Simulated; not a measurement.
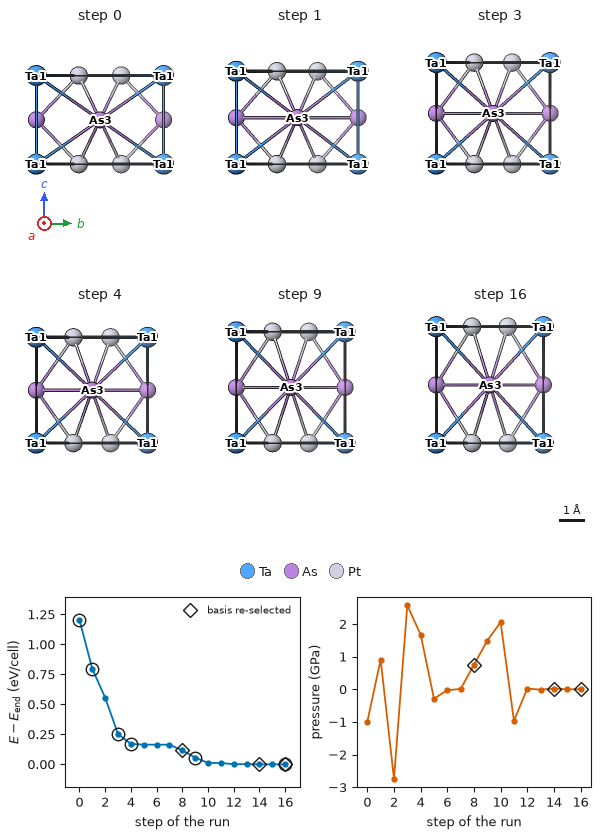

Frames of a relaxation of solid TaAs3Pt2 (built on the ScCo3B2-191 type type), marked on the history of the run. A ball-and-stick model of the cell of the calculation, seen along the a axis.

All numbers below come from an electronic-structure code, DFT, PBEsol, plane waves, PAW.

The input:
```yaml
crystal:
  lattice:
    - [6.04201712, 0.0, 0.0]
    - [-3.02100856, 5.23254032, 0.0]
    - [0.0, 0.0, 3.64192037]
  atoms:
    - { symbol: Ta, position: [0.0, 0.0, 0.0] }
    - { symbol: As, position: [0.5, 0.0, 0.5] }
    - { symbol: As, position: [0.0, 0.5, 0.5] }
    - { symbol: As, position: [0.5, 0.5, 0.5] }
    - { symbol: Pt, position: [0.33333333, 0.66666667, 0.0] }
    - { symbol: Pt, position: [0.66666667, 0.33333333, 0.0] }
kpoints:
  mp_grid: { grid: [6, 6, 6] }
hamiltonian:
  xc: pbesol
scf:
  occupations: { method: fermi_dirac, width: 0.03 }
relax:
  f_tol: 0.01
  cell: {}
  max_steps: 120
```

Command:
```bash
dft run input.yaml --threads 2 --pin off --max-ram 2211MiB --backend cpu --events-out ev --progress --plain --runs-dir out
```

**What happens along the run?**

Over 13 accepted moves (16 points after the start) the energy falls by 1.205 eV per cell of the calculation. All forces vanish by symmetry, so only the cell relaxes. Pressure: −0.99 GPa at the start and 0.00 GPa at the end. At 3 points the geometry stayed and the basis and grid were re-selected for the new cell (energy shift of 47.4 meV per cell of the calculation at most each time). No atom moves by more than 0.005 Å relative to the cell. The volume changes by −6.9 %, with a = b 6.042 → 5.083 Å (−15.9 %), c 3.642 → 4.789 Å (+31.5 %). Among the contacts that change: Ta1–Ta1 3.642 → 4.789 Å, Pt5–Pt6 3.488 → 2.935 Å, Ta1–Pt5 3.488 → 2.935 Å, As2–As3 3.021 → 2.542 Å. The space group stays P6/mmm (No. 191). Energy changes below include the shifts from bases selected anew. From step 0 to 1: volume −4.0 %, energy −0.408 eV per cell of the calculation. From step 1 to 3: volume −4.6 %, energy −0.544 eV per cell of the calculation. From step 3 to 4: volume −0.3 %, energy −82.1 meV per cell of the calculation. From step 4 to 9: volume +0.5 %, energy −0.114 eV per cell of the calculation. From step 9 to 16: volume +1.4 %, energy −56.4 meV per cell of the calculation.

```json
{"step": "0", "E − E(0), meV/atom": "0.00", "pressure, GPa": "-0.99", "volume, Å³/atom": "19.190", "note": ""}
{"step": "1", "E − E(0), meV/atom": "-68.04", "pressure, GPa": "0.91", "volume, Å³/atom": "18.423", "note": ""}
{"step": "2", "E − E(0), meV/atom": "-108.09", "pressure, GPa": "-2.74", "volume, Å³/atom": "18.557", "note": ""}
{"step": "3", "E − E(0), meV/atom": "-158.71", "pressure, GPa": "2.57", "volume, Å³/atom": "17.572", "note": ""}
{"step": "4", "E − E(0), meV/atom": "-172.39", "pressure, GPa": "1.68", "volume, Å³/atom": "17.516", "note": ""}
{"step": "5", "E − E(0), meV/atom": "-173.42", "pressure, GPa": "-0.28", "volume, Å³/atom": "17.716", "note": ""}
{"step": "6", "E − E(0), meV/atom": "-173.48", "pressure, GPa": "-0.03", "volume, Å³/atom": "17.683", "note": ""}
{"step": "7", "E − E(0), meV/atom": "-173.49", "pressure, GPa": "0.01", "volume, Å³/atom": "17.675", "note": ""}
{"step": "8", "E − E(0), meV/atom": "-181.39", "pressure, GPa": "0.75", "volume, Å³/atom": "17.675", "note": "same geometry, new basis"}
{"step": "9", "E − E(0), meV/atom": "-191.42", "pressure, GPa": "1.49", "volume, Å³/atom": "17.611", "note": ""}
{"step": "10", "E − E(0), meV/atom": "-198.79", "pressure, GPa": "2.06", "volume, Å³/atom": "17.604", "note": ""}
{"step": "11", "E − E(0), meV/atom": "-198.98", "pressure, GPa": "-0.96", "volume, Å³/atom": "18.002", "note": ""}
{"step": "12", "E − E(0), meV/atom": "-200.57", "pressure, GPa": "0.02", "volume, Å³/atom": "17.855", "note": ""}
{"step": "13", "E − E(0), meV/atom": "-200.57", "pressure, GPa": "-0.01", "volume, Å³/atom": "17.857", "note": ""}
{"step": "14", "E − E(0), meV/atom": "-200.81", "pressure, GPa": "0.03", "volume, Å³/atom": "17.857", "note": "same geometry, new basis"}
{"step": "15", "E − E(0), meV/atom": "-200.82", "pressure, GPa": "0.00", "volume, Å³/atom": "17.861", "note": ""}
{"step": "16", "E − E(0), meV/atom": "-200.82", "pressure, GPa": "0.00", "volume, Å³/atom": "17.861", "note": "same geometry, new basis"}
```

Time and hardware: the PBEsol relaxation behind this (6 atoms in its input) took 67 s of wall time on 2 threads of Arm Neoverse V2, with a peak memory of 0.52 GiB. The host was shared with other jobs. The program was a development build.
